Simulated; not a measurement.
## Geometry relaxation of SiNH₇ClOF (part 1 of 2)

The run: geometry relaxation of SiNH₇ClOF. Method and program: RKS PBE0-D4/STO-3G.

The input holds or restrains some coordinates. It belongs to a series of runs on one base structure; here: pulled along the bonds that form and break, towards end B.

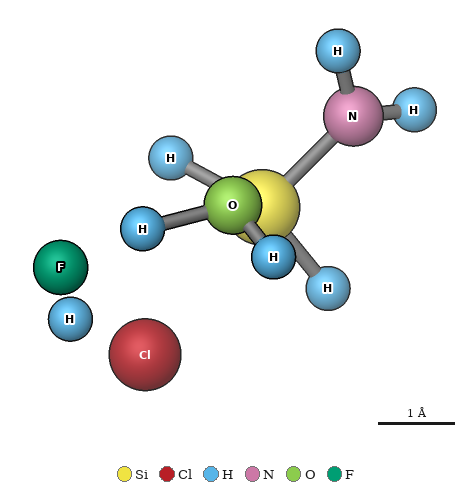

*The starting structure (ball-and-stick view, seen at a tilt).*

Bond lengths as drawn: H–N 1.00 to 1.01 Å, H–O 0.95 to 1.27 Å, H–Si 1.45 Å and N–Si 1.72 Å.

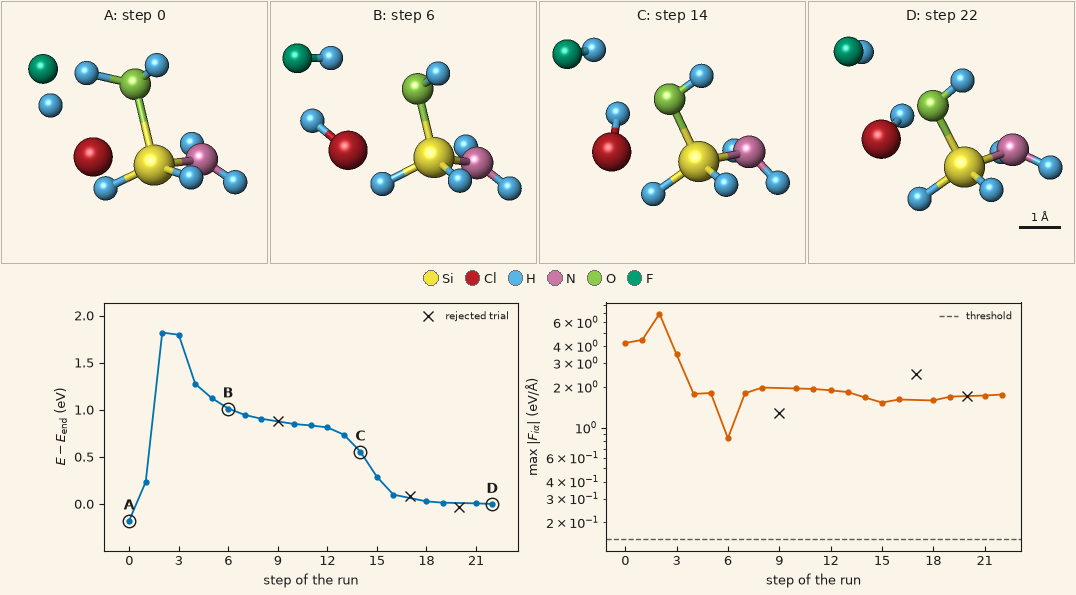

*Frames of the restrained relaxation (ball-and-stick view, seen at a tilt) above the curves, on which the letters mark them (the first geometry is step 0 here and step 1 in the log).*

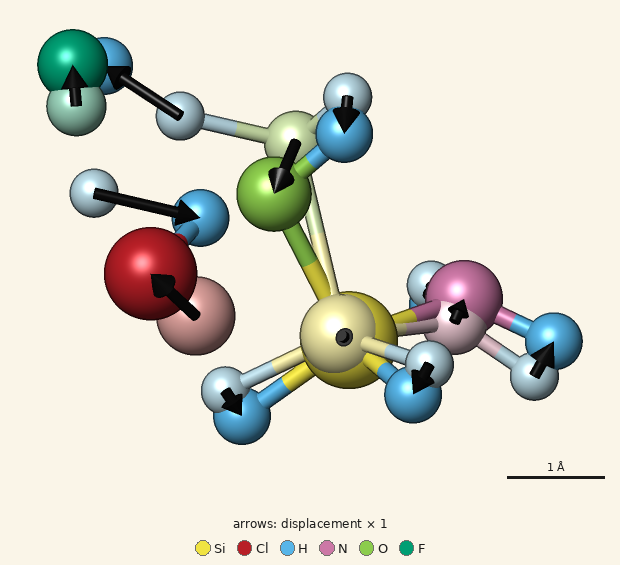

*Start (faint) and end (solid) with the displacements as black arrows, at true length (ball-and-stick view, seen at a tilt). The two geometries are laid on each other by the best rigid fit.*

Over 22 geometry steps the energy rises by 0.175 eV. Largest force component: 4.2 eV/Å at the start, 1.8 eV/Å at the end. The line search rejected the trial steps at points 9, 17, 20 (counted from 0) and went back. The atom that moves furthest after the best rigid fit is H8 (1.14 Å). By element the largest moves are H 1.14 Å, Cl 0.82 Å, O 0.73 Å, F 0.43 Å, N 0.28 Å, Si 0.20 Å. Distances before and after: H6–O7 1.270 → 2.268 Å, Cl2–H8 1.748 → 1.389 Å, Si1–O7 2.064 → 1.757 Å, H6–F9 1.204 → 0.953 Å. Among the angles that change: H3–Si1–H4 137.3° → 114.1°, N5–Si1–O7 90.4° → 104.9°, H3–Si1–N5 97.6° → 108.7°. (Atoms are counted from 1 in the order of the input.)

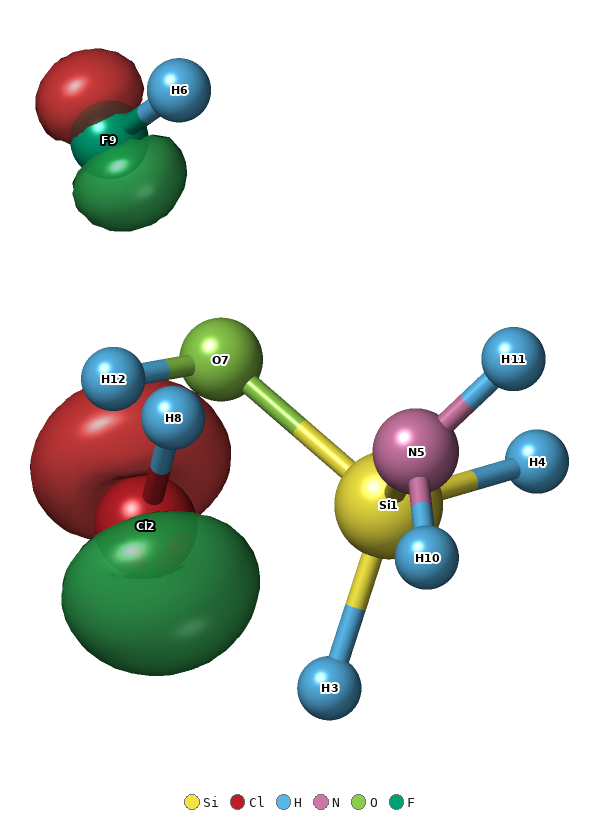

*One frontier orbital at ±0.3 Å⁻³ᐟ² (green and red are the two phases), seen at an oblique angle.*

The HOMO, at −4.46 eV.

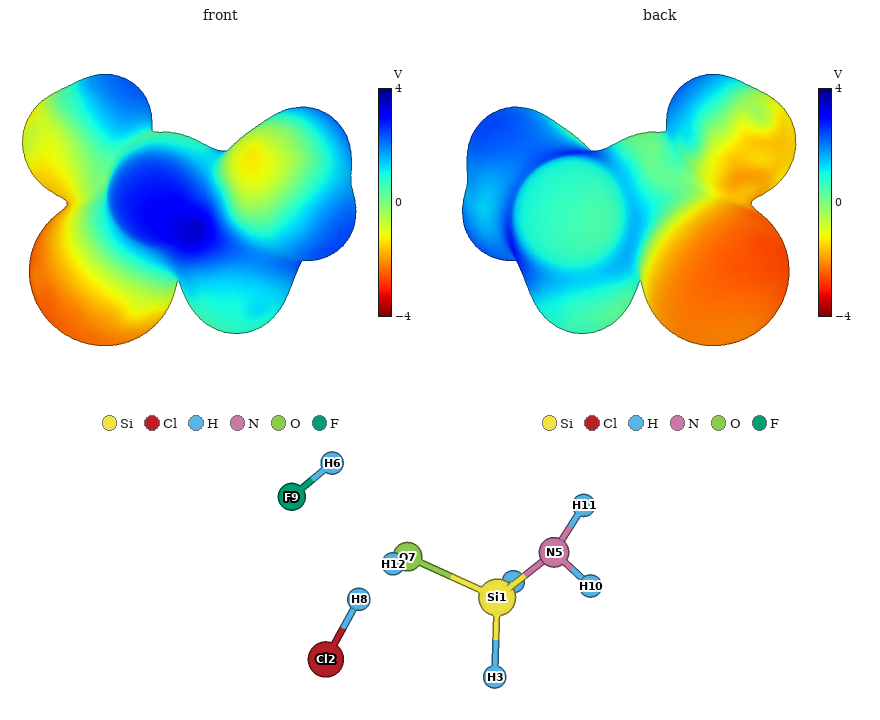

*The molecular electrostatic potential painted on the density surface at 0.004 e/bohr³, seen at a tilt and from behind; red is negative and blue positive. The bare structure is drawn below in the same view.*

A positive charge is drawn to the negative regions and a negative charge to the positive ones.

The input that produced these results follows, with the program's output.

## Input
```yaml
crystal:
  periodic: [false, false, false]
  atoms:
    - { symbol: Si, position_ang: [-0.6781, -0.4317, -0.4997] }
    - { symbol: Cl, position_ang: [0.8295, -2.1019, 0.5768] }
    - { symbol: H, position_ang: [-0.2581, -1.2171, -1.6488] }
    - { symbol: H, position_ang: [-1.4248, -0.6499, 0.7265] }
    - { symbol: "N", position_ang: [-1.4388, 0.8465, -1.3651] }
    - { symbol: H, position_ang: [1.2193, 0.5529, 1.3475] }
    - { symbol: O, position_ang: [0.7429, 0.8823, 0.2174] }
    - { symbol: H, position_ang: [1.4912, -1.1145, 1.8586] }
    - { symbol: F, position_ang: [1.695, -0.0175, 2.2955] }
    - { symbol: H, position_ang: [-1.9459, 0.7151, -2.221] }
    - { symbol: H, position_ang: [-1.7142, 1.695, -0.9018] }
    - { symbol: H, position_ang: [1.482, 0.8409, -0.3858] }
basis:
  gaussian: { orbitals: STO-3G }
hamiltonian:
  xc: pbe0
  dispersion: d4
relax:
  f_tol: 0.15
  max_steps: 25
  restrain:
    - { distance: [0, 6], at: 1.77, k: 30.0 }
    - { distance: [5, 8], at: 0.88, k: 30.0 }
    - { distance: [7, 1], at: 1.33, k: 30.0 }
    - { distance: [0, 1], at: 3.43, k: 30.0 }
    - { distance: [5, 6], at: 2.27, k: 30.0 }
    - { distance: [7, 8], at: 2.18, k: 30.0 }
output:
  orbitals: {}
```

Launched with:
```bash
dft run input.yaml --threads 1 --pin off --max-ram 2048MiB --backend cpu --events-out ev --progress --plain --runs-dir out
```

## What the program printed
```
The last accepted step is kept in [file] (removed where the run ends without a failure and the disk answers)
Engine: dft, x86_64-unknown-linux-gnu
Functional definition: PBE0
  parameter a = 0.25
  parameter kappa = 0.804
  parameter beta = 0.06672455060314922
  exchange = (1 - a)*pbe_x(kappa = kappa, mu = beta*pi^2/3) + a*exact_x
  correlation = pbe_c(beta = beta)
555 factors; integrals over basis functions are off by at most 9.4e-6 eV
mean field evaluation 1: about -26436.6614 eV, gradient 2.8e1 eV
mean field evaluation 2: about -26437.1553 eV, gradient 2.7e1 eV
mean field evaluation 4: about -26439.4196 eV, gradient 7.9e-1 eV
mean field evaluation 8: about -26439.4191 eV, gradient 1.3e-2 eV
mean field -26439.41912801 eV, -971.6307316723 hartree, gradient 1.2e-5 eV, S^2 0.000000; 0 other end points of the search recorded, 0 dependent functions left out
the calculation of the forces begins
reference -26439.41914669 eV, -971.6307323588 hartree; 31, 31 occupied and 9, 9 virtual orbitals, 555 factors
relax step   1: F+E_penalty+E_count = -26439.62157961 eV  Δ(F+E_penalty+E_count) = +0.000e0 eV  max|allowed force component| = 4.211e0 eV/Å  E_restraint = 48.09144029 eV  max|allowed force component, restraints' pulls added| = 3.304e1 eV/Å  Δτ_max = 0.0000 Å  (22 SCF iters, accepted)
  distance Si 0 - O 6 = 2.0640 Å
  distance H 5 - F 8 = 1.2043 Å
  distance H 7 - Cl 1 = 1.7481 Å
  distance Si 0 - Cl 1 = 2.4942 Å
  distance H 5 - O 6 = 1.2699 Å
  distance H 7 - F 8 = 1.1983 Å
these checks for a lower state are left out or cut short: starts, cluster_reference, orbital_swaps, neighbouring_geometries, increment
555 factors; integrals over basis functions are off by at most 1.1e-5 eV
mean field evaluation 16: about -26439.0112 eV, gradient 1.2e0 eV
mean field -26439.01202092 eV, -971.6157707626 hartree, gradient 1.7e-5 eV, S^2 0.000000; 0 other end points of the search recorded, 0 dependent functions left out
[... from here on the field's lines of each further geometry are left out, up to the last ...]
relax step   2: F+E_penalty+E_count = -26439.21145310 eV  Δ(F+E_penalty+E_count) = +4.101e-1 eV  max|allowed force component| = 4.443e0 eV/Å  E_restraint = 23.51547546 eV  max|allowed force component, restraints' pulls added| = 2.213e1 eV/Å  Δτ_max = 0.1948 Å  (30 SCF iters, accepted)
relax step   3: F+E_penalty+E_count = -26437.62627248 eV  Δ(F+E_penalty+E_count) = +1.585e0 eV  max|allowed force component| = 6.919e0 eV/Å  E_restraint = 6.39953793 eV  max|allowed force component, restraints' pulls added| = 9.330e0 eV/Å  Δτ_max = 0.1909 Å  (29 SCF iters, accepted)
relax step   4: F+E_penalty+E_count = -26437.64941945 eV  Δ(F+E_penalty+E_count) = -2.315e-2 eV  max|allowed force component| = 3.469e0 eV/Å  E_restraint = 1.12770890 eV  max|allowed force component, restraints' pulls added| = 4.607e0 eV/Å  Δτ_max = 0.1950 Å  (24 SCF iters, accepted)
relax step   5: F+E_penalty+E_count = -26438.17056669 eV  Δ(F+E_penalty+E_count) = -5.211e-1 eV  max|allowed force component| = 1.773e0 eV/Å  E_restraint = 0.14358727 eV  max|allowed force component, restraints' pulls added| = 1.170e0 eV/Å  Δτ_max = 0.1990 Å  (24 SCF iters, accepted)
relax step   6: F+E_penalty+E_count = -26438.32189412 eV  Δ(F+E_penalty+E_count) = -1.513e-1 eV  max|allowed force component| = 1.802e0 eV/Å  E_restraint = 0.12532341 eV  max|allowed force component, restraints' pulls added| = 1.020e0 eV/Å  Δτ_max = 0.1997 Å  (23 SCF iters, accepted)
relax step   7: F+E_penalty+E_count = -26438.43247377 eV  Δ(F+E_penalty+E_count) = -1.106e-1 eV  max|allowed force component| = 8.348e-1 eV/Å  E_restraint = 0.17464096 eV  max|allowed force component, restraints' pulls added| = 2.021e0 eV/Å  Δτ_max = 0.1946 Å  (29 SCF iters, accepted)
relax step   8: F+E_penalty+E_count = -26438.50094809 eV  Δ(F+E_penalty+E_count) = -6.847e-2 eV  max|allowed force component| = 1.793e0 eV/Å  E_restraint = 0.10072212 eV  max|allowed force component, restraints' pulls added| = 7.084e-1 eV/Å  Δτ_max = 0.2000 Å  (30 SCF iters, accepted)
relax step   9: F+E_penalty+E_count = -26438.54109444 eV  Δ(F+E_penalty+E_count) = -4.015e-2 eV  max|allowed force component| = 1.976e0 eV/Å  E_restraint = 0.10098317 eV  max|allowed force component, restraints' pulls added| = 6.888e-1 eV/Å  Δτ_max = 0.1998 Å  (29 SCF iters, accepted)
relax step  10: F+E_penalty+E_count = -26438.56811479 eV  Δ(F+E_penalty+E_count) = -2.702e-2 eV  max|allowed force component| = 1.285e0 eV/Å  E_restraint = 0.13519113 eV  max|allowed force component, restraints' pulls added| = 1.054e0 eV/Å  Δτ_max = 0.1505 Å  (24 SCF iters, rejected (line search))
relax step  11: F+E_penalty+E_count = -26438.59759361 eV  Δ(F+E_penalty+E_count) = -5.650e-2 eV  max|allowed force component| = 1.944e0 eV/Å  E_restraint = 0.11140052 eV  max|allowed force component, restraints' pulls added| = 3.403e-1 eV/Å  Δτ_max = 0.0732 Å  (24 SCF iters, accepted)
relax step  12: F+E_penalty+E_count = -26438.61214664 eV  Δ(F+E_penalty+E_count) = -1.455e-2 eV  max|allowed force component| = 1.930e0 eV/Å  E_restraint = 0.11083860 eV  max|allowed force component, restraints' pulls added| = 3.375e-1 eV/Å  Δτ_max = 0.1000 Å  (24 SCF iters, accepted)
relax step  13: F+E_penalty+E_count = -26438.63348667 eV  Δ(F+E_penalty+E_count) = -2.134e-2 eV  max|allowed force component| = 1.884e0 eV/Å  E_restraint = 0.10808826 eV  max|allowed force component, restraints' pulls added| = 8.251e-1 eV/Å  Δτ_max = 0.1466 Å  (24 SCF iters, accepted)
relax step  14: F+E_penalty+E_count = -26438.70950055 eV  Δ(F+E_penalty+E_count) = -7.601e-2 eV  max|allowed force component| = 1.830e0 eV/Å  E_restraint = 0.11405713 eV  max|allowed force component, restraints' pulls added| = 1.314e0 eV/Å  Δτ_max = 0.1960 Å  (22 SCF iters, accepted)
relax step  15: F+E_penalty+E_count = -26438.89015605 eV  Δ(F+E_penalty+E_count) = -1.807e-1 eV  max|allowed force component| = 1.671e0 eV/Å  E_restraint = 0.12262921 eV  max|allowed force component, restraints' pulls added| = 1.262e0 eV/Å  Δτ_max = 0.1953 Å  (24 SCF iters, accepted)
relax step  16: F+E_penalty+E_count = -26439.15680162 eV  Δ(F+E_penalty+E_count) = -2.666e-1 eV  max|allowed force component| = 1.531e0 eV/Å  E_restraint = 0.13324533 eV  max|allowed force component, restraints' pulls added| = 1.080e0 eV/Å  Δτ_max = 0.1952 Å  (24 SCF iters, accepted)
relax step  17: F+E_penalty+E_count = -26439.34696186 eV  Δ(F+E_penalty+E_count) = -1.902e-1 eV  max|allowed force component| = 1.613e0 eV/Å  E_restraint = 0.17700769 eV  max|allowed force component, restraints' pulls added| = 1.458e0 eV/Å  Δτ_max = 0.1961 Å  (24 SCF iters, accepted)
relax step  18: F+E_penalty+E_count = -26439.35774699 eV  Δ(F+E_penalty+E_count) = -1.079e-2 eV  max|allowed force component| = 2.502e0 eV/Å  E_restraint = 0.24565515 eV  max|allowed force component, restraints' pulls added| = 3.468e0 eV/Å  Δτ_max = 0.1922 Å  (28 SCF iters, rejected (line search))
relax step  19: F+E_penalty+E_count = -26439.41841594 eV  Δ(F+E_penalty+E_count) = -7.145e-2 eV  max|allowed force component| = 1.586e0 eV/Å  E_restraint = 0.14278271 eV  max|allowed force component, restraints' pulls added| = 5.047e-1 eV/Å  Δτ_max = 0.0938 Å  (24 SCF iters, accepted)
```

Time and hardware: the PBE0-D4/STO-3G relaxation behind this (12 atoms in its input) took 2.4 min (wall time) on one thread of Intel Xeon at 2.5 GHz (Skylake/Cascade Lake), with a peak memory of 0.19 GiB. The host was shared with other jobs. The program was a development build.
